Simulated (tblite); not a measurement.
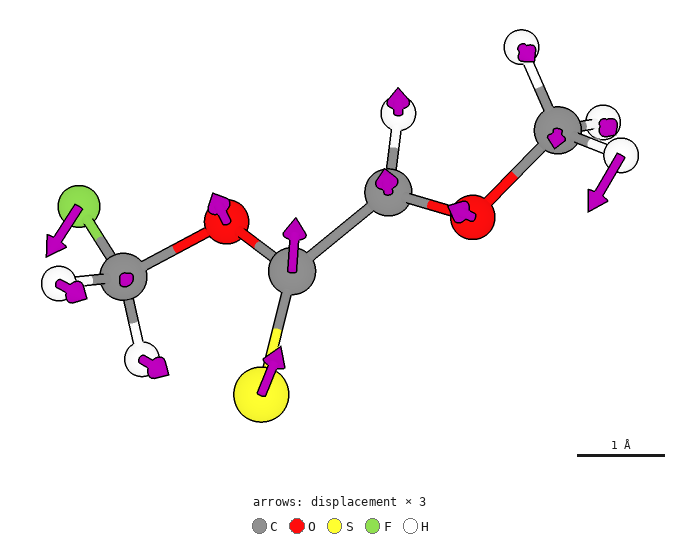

A relaxation of C4H6FO2S (multiplicity 2). The starting structure is drawn; purple arrows show the displacements, 3 times their true length. The two geometries are superimposed by the best rigid fit.

Style: ball-and-stick. Shown at a tilt.

Level of theory: GFN2-xTB geometry optimisation, gas phase in tblite. 

Question: Describe the change and its energy.

Answer: The energy falls by 0.344 eV in 36 geometry steps. The atom that moves furthest after the best rigid fit is an H atom (0.26 Å). By element the largest moves are H 0.26 Å, C 0.24 Å, F 0.24 Å, S 0.22 Å, O 0.17 Å. Among the contacts that change: C–C 1.464 → 1.377 Å, C–O 1.383 → 1.330 Å, C–O 1.438 → 1.395 Å, C–S 1.660 → 1.683 Å. Bond angles that change, for instance: C–C–O 106.2° → 114.8°, C–C–S 129.1° → 123.1°, C–O–C 112.0° → 116.8°. Cost: 0.23 s on 1 thread of Arm Neoverse V1 (shared host).
